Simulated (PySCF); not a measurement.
C3HN3O

```xyz
8

N     3.0644   -0.1323    0.5409
C     1.9433   -0.0546    0.3306
C     0.5569    0.0346    0.0753
N    -0.3647   -0.8023    0.4657
C    -1.4930   -0.2540   -0.0393
N    -1.2806    0.8490   -0.6976
O     0.0461    1.0537   -0.6347
H    -2.4634   -0.6846    0.0901
```

Geometry: GFN2-xTB.

Computed with PBE0/def2-SVPD, SCF density, gas phase (PySCF).

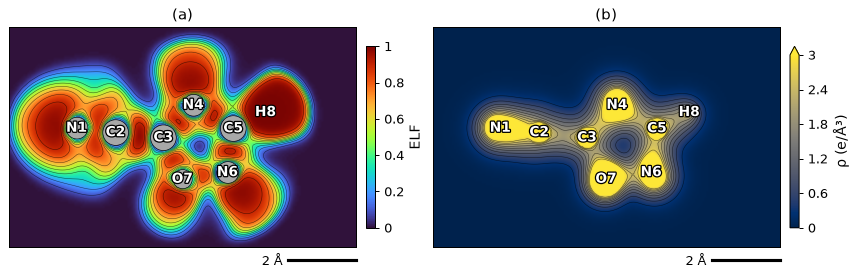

Figure 1. (a) ELF; (b) total electron density on the molecular plane. Grey discs cover the atomic cores in the ELF map.

Question: Describe what can be read from this map.

Answer: The plane passes through N, C, O and H nuclei. C–N (1.14 Å): the density is about 3.6 e/Å³ at the midpoint; the ELF peaks at about 0.85 between the atoms; a short, multiple covalent bond. C–O (1.34 Å): ρ at the midpoint is about 2.5 e/Å³; the ELF peaks at about 0.90 between the atoms (a polar covalent bond). N–O (1.34 Å): the density is about 2.5 e/Å³ at the midpoint; the ELF peaks at about 0.85 between the atoms (a shared electron pair). C–C (1.41 Å): ρ is about 2 e/Å³ halfway; the ELF peaks at about 0.95 between the atoms, as expected for localised, covalent bonding. C–H (1.07 Å): ρ at the midpoint is about 2.1 e/Å³; the ELF climbs to about 1 towards the hydrogen, as it does in any bond to H; an ordinary covalent bond to hydrogen. The ELF also peaks beside O7, N6, N1 and N4, away from the bonds: lone-pair regions.

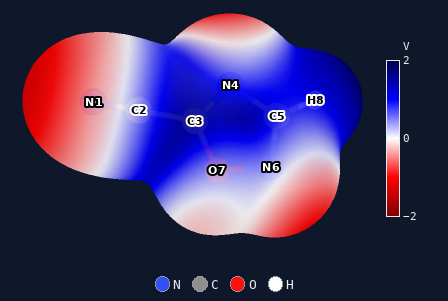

Figure 2. The molecular electrostatic potential painted on the density surface at 0.002 e/bohr³, seen at a tilt; red is negative and blue positive.

Question: Where is the surface potential most negative and most positive?

Answer: The most negative region (about −1.3 V, or −30 kcal/mol for a unit charge) lies over N1, the most positive (about +1.9 V, or +44 kcal/mol for a unit charge) over H8. N1 is a likely acceptor of a hydrogen bond.

Question: How polar is the molecule by this calculation?

Answer: Its dipole moment is 2.57 D.

The TDDFT PBE0/def2-SVPD run behind this (8 atoms in its input) took 14 s (wall time) on one thread of Arm Neoverse V2, with a peak memory of 0.65 GiB. The host was shared with other jobs.
